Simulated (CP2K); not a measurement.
# C2H6Cu− (SMILES [CH3][Cu-][CH3]): GFN2-xTB

What is the vertical ionisation energy of C2H6Cu− at GFN2-xTB? 

Program for the calculation: CP2K 2026.2.

3 further runs of the same task are left out: 3 set aside as unsound or not needed.

### Step 1. The molecule

C2H6Cu−: 9 atoms, total charge -1, spin state singlet. SMILES: `[CH3][Cu-][CH3]`. The shape comes from GFN2-xTB, which is rough for such elements, and wasn't checked as a minimum.

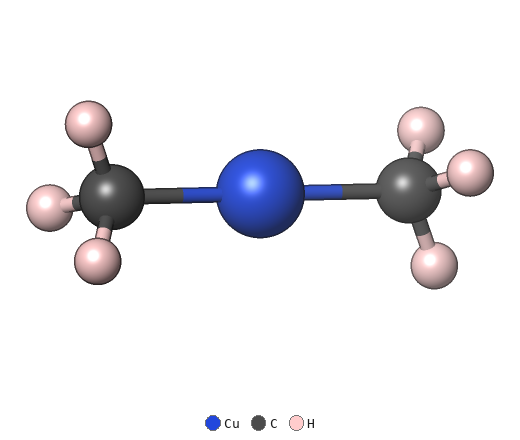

Viewed from a chosen angle; copper blue, carbon dark grey, hydrogen pink.

### Step 2. Energy and forces at GFN2-xTB

Input file molecule.pdb:

```
HETATM    1 Cu   MOL A   1       0.000   0.001   0.000  1.00  0.00          CU
HETATM    2 C    MOL A   1      -0.004  -0.015   2.014  1.00  0.00           C
HETATM    3 H    MOL A   1      -0.432   0.894   2.471  1.00  0.00           H
HETATM    4 H    MOL A   1       0.999  -0.104   2.466  1.00  0.00           H
HETATM    5 H    MOL A   1      -0.580  -0.844   2.458  1.00  0.00           H
HETATM    6 C    MOL A   1       0.004   0.015  -2.014  1.00  0.00           C
HETATM    7 H    MOL A   1      -1.003   0.019  -2.466  1.00  0.00           H
HETATM    8 H    MOL A   1       0.508  -0.855  -2.470  1.00  0.00           H
HETATM    9 H    MOL A   1       0.509   0.890  -2.458  1.00  0.00           H
END
```

Input file run.inp:

```
&GLOBAL
  PROJECT run
  RUN_TYPE ENERGY_FORCE
  PRINT_LEVEL MEDIUM
&END
&FORCE_EVAL
  METHOD Quickstep
  &DFT
    CHARGE -1
    &QS
      METHOD XTB
      EPS_DEFAULT 1.0E-10
      &XTB
        GFN_TYPE TBLITE
        &TBLITE
          METHOD GFN2
        &END
        CHECK_ATOMIC_CHARGES F
      &END
    &END
    ! no periodic images
    &POISSON
      PERIODIC NONE
      POISSON_SOLVER ANALYTIC
    &END
    ! self-consistent field
    &SCF
      SCF_GUESS ATOMIC
      EPS_SCF 1.0E-06
      MAX_SCF 150
      ADDED_MOS 8
      &DIAGONALIZATION
        ALGORITHM STANDARD
      &END
      &MIXING
        METHOD DIRECT_P_MIXING
        ALPHA 0.4
      &END
      &SMEAR ON
        METHOD FERMI_DIRAC
        ELECTRONIC_TEMPERATURE [K] 300
      &END
    &END
    &PRINT
      &MOMENTS
        PERIODIC F
        REFERENCE COM
        MAX_MOMENT 1
      &END
      &MO ON
        ENERGIES T
        OCCUPATION_NUMBERS T
        NDIGITS 6
        &EACH
          QS_SCF 0
        &END
        ADD_LAST NUMERIC
      &END
      &HIRSHFELD OFF
      &END
    &END
  &END
  &SUBSYS
    ! box in angstrom
    &CELL
      ABC 12 11.7 14.9
      PERIODIC NONE
    &END
    &TOPOLOGY
      COORD_FILE_NAME molecule.pdb
      COORD_FILE_FORMAT PDB
      CONN_FILE_FORMAT OFF
      &CENTER_COORDINATES
      &END
    &END
  &END
  ! extra output
  &PRINT
    &FORCES ON
    &END
  &END
&END
```

Launch:

```console
$ OMP_NUM_THREADS=1 cp2k.psmp -i run.inp > run.out 2>&1
```

Log:

```text
CP2K| version string:                                       CP2K version 2026.2
[...]
 GLOBAL| Method name                                                        CP2K
[...]
 GLOBAL| Run type                                                   ENERGY_FORCE
[...]
                             - Atoms:                                          9
[...]
                             - Spherical basis functions:                     23
[...]
 Number of electrons:                                                         26
[...]
  *** SCF run converged in    11 steps ***
[...]
  Fermi energy:                                                 0.12567405203877
[...]
 TB_DIPOLE| Moment [Debye]         -0.00126006       0.00108886       0.00092829
 TB_DIPOLE| Derivative [a.u.]       0.00000000       0.00000000       0.00000000
[...]
 ENERGY| Total FORCE_EVAL ( QS ) energy [hartree]            -11.399703526843766
 FORCES| Atomic forces [hartree/bohr]
 FORCES|   Atom     x               y               z               |f|
 FORCES|      1  1.28789531E-05 -6.64123662E-05  1.07766766E-05   6.85026027E-05
 FORCES|      2  2.87937828E-04  3.95334566E-04 -7.80295920E-04   9.20901370E-04
 FORCES|      3  5.93120693E-05 -1.77811885E-04 -1.71953680E-04   2.54367955E-04
 FORCES|      4 -1.37672480E-04  3.82670032E-05 -1.99349323E-04   2.45271743E-04
 FORCES|      5 -2.02014034E-04 -2.06342490E-04 -2.87738338E-05   2.90197910E-04
 FORCES|      6 -1.08258140E-05 -1.50888690E-04  7.17613922E-04   7.33385530E-04
 FORCES|      7  2.68303614E-04 -3.57212130E-05  1.26549733E-04   2.98793690E-04
 FORCES|      8 -2.18084762E-04  3.04288768E-04  2.14252799E-04   4.31343111E-04
 FORCES|      9 -5.98353742E-05 -1.00713693E-04  1.11179626E-04   1.61506746E-04
 FORCES| Sum    -1.46008151E-16  6.96328845E-17 -1.53414607E-17
 FORCES| Total atomic force                                       1.62488397E-16
[...]
```

Wall time 0.4 s (1 thread of Arm Neoverse N1, shared host); peak memory 0.14 GiB.

### Step 3. Doublet neutral C2H6Cu, same level

molecule.pdb is that of step 2.

Input file job.inp:

```
&FORCE_EVAL
    METHOD QUICKSTEP
    &DFT
        CHARGE 0
        MULTIPLICITY 2
        LSD T
        &QS
            METHOD XTB
            EPS_DEFAULT 1.0E-10
            &XTB
                GFN_TYPE TBLITE
                &TBLITE
                    METHOD GFN2
                &END TBLITE
                CHECK_ATOMIC_CHARGES F
            &END XTB
        &END QS
        &POISSON
            PERIODIC NONE
            POISSON_SOLVER ANALYTIC
        &END POISSON
        &SCF
            SCF_GUESS ATOMIC
            EPS_SCF 1.0E-06
            MAX_SCF 150
            ADDED_MOS 8
            &DIAGONALIZATION
                ALGORITHM STANDARD
            &END DIAGONALIZATION
            &MIXING
                METHOD DIRECT_P_MIXING
                ALPHA 0.4
            &END MIXING
            &SMEAR ON
                METHOD FERMI_DIRAC
                ELECTRONIC_TEMPERATURE [K] 300
            &END SMEAR
        &END SCF
        &PRINT
            &MOMENTS
                PERIODIC F
                REFERENCE COM
                MAX_MOMENT 1
            &END MOMENTS
            &MO ON
                ENERGIES T
                OCCUPATION_NUMBERS T
                NDIGITS 6
                &EACH
                    QS_SCF 0
                &END EACH
                ADD_LAST NUMERIC
            &END MO
            &HIRSHFELD OFF
            &END HIRSHFELD
        &END PRINT
    &END DFT
    &SUBSYS
        &CELL
            ABC [angstrom] 12 11.7 14.9
            PERIODIC NONE
        &END CELL
        &TOPOLOGY
            COORD_FILE_NAME molecule.pdb
            COORD_FILE_FORMAT PDB
            CONN_FILE_FORMAT OFF
            &CENTER_COORDINATES
            &END CENTER_COORDINATES
        &END TOPOLOGY
    &END SUBSYS
    &PRINT
        &FORCES ON
        &END FORCES
    &END PRINT
&END FORCE_EVAL

&GLOBAL
    PROJECT_NAME job
    RUN_TYPE ENERGY_FORCE
    PRINT_LEVEL MEDIUM
&END GLOBAL
```

Launch:

```console
$ OMP_NUM_THREADS=1 cp2k.psmp -i job.inp > job.out 2>&1
```

Log:

```text
CP2K| version string:                                       CP2K version 2026.2
[...]
 GLOBAL| Method name                                                        CP2K
[...]
 GLOBAL| Run type                                                   ENERGY_FORCE
[...]
                             - Atoms:                                          9
[...]
                             - Spherical basis functions:                     23
[...]
 Number of electrons:                                                         13
[...]
  *** SCF run converged in    43 steps ***
[...]
  Fermi energy:                                                -0.34605800906022
[...]
 TB_DIPOLE| Moment [Debye]         -0.00054030       0.00056590      -0.00107371
 TB_DIPOLE| Derivative [a.u.]       0.00000000       0.00000000       0.00000000
[...]
 ENERGY| Total FORCE_EVAL ( QS ) energy [hartree]            -11.172297921432973
 FORCES| Atomic forces [hartree/bohr]
 FORCES|   Atom     x               y               z               |f|
 FORCES|      1  1.58618957E-05 -1.02982423E-04  5.46158072E-07   1.04198260E-04
 FORCES|      2  2.73608574E-04  3.29665955E-04  1.21165035E-02   1.21240751E-02
 FORCES|      3  4.34055901E-04 -9.33505803E-04 -4.76043832E-03   4.87048361E-03
 FORCES|      4 -1.00269387E-03  1.41311372E-04 -4.78311368E-03   4.88912470E-03
 FORCES|      5  3.02044865E-04  5.34363876E-04 -4.60425741E-03   4.64499323E-03
 FORCES|      6  8.76327299E-06 -5.17381454E-05 -1.21979163E-02   1.21980292E-02
 FORCES|      7  1.12320440E-03 -6.37634223E-05  4.71996260E-03   4.85218516E-03
 FORCES|      8 -6.55349508E-04  1.02961059E-03  4.81805470E-03   4.97023461E-03
 FORCES|      9 -4.99495537E-04 -8.82961999E-04  4.69065877E-03   4.79910381E-03
 FORCES| Sum    -3.15502832E-17 -2.91650384E-17 -5.29090660E-17
 FORCES| Total atomic force                                       6.81570914E-17
[...]
```

It took 0.54 s on 1 thread of Arm Neoverse N1, shared host; peak memory 0.14 GiB.

### Step 4. Summary of results

Level: GFN2-xTB.

| quantity | value |
| --- | --- |
| singlet C2H6Cu−: total energy | -11.39970 Eh |
| singlet C2H6Cu−: HOMO energy | -2.27 eV |
| singlet C2H6Cu−: LUMO energy | 4.33 eV |
| singlet C2H6Cu−: HOMO–LUMO gap | 6.60 eV |
| singlet C2H6Cu−: largest force on an atom | 0.047 eV/Å |
| doublet neutral C2H6Cu: total energy | -11.17230 Eh |
| doublet neutral C2H6Cu: dipole moment (from atomic charges alone) | 0.00 D |
| doublet neutral C2H6Cu: HOMO energy (highest over α and β) | -9.52 eV |
| doublet neutral C2H6Cu: LUMO energy (lowest over α and β) | -9.33 eV |
| doublet neutral C2H6Cu: largest force on an atom | 0.627 eV/Å |
| vertical detachment energy (to the doublet neutral) | 6.188 eV |

What this shows: The vertical ionisation energy comes to 6.19 eV (597 kJ/mol). xTB total energies overstate such differences by several eV unless an empirical shift is taken off; none is applied here.
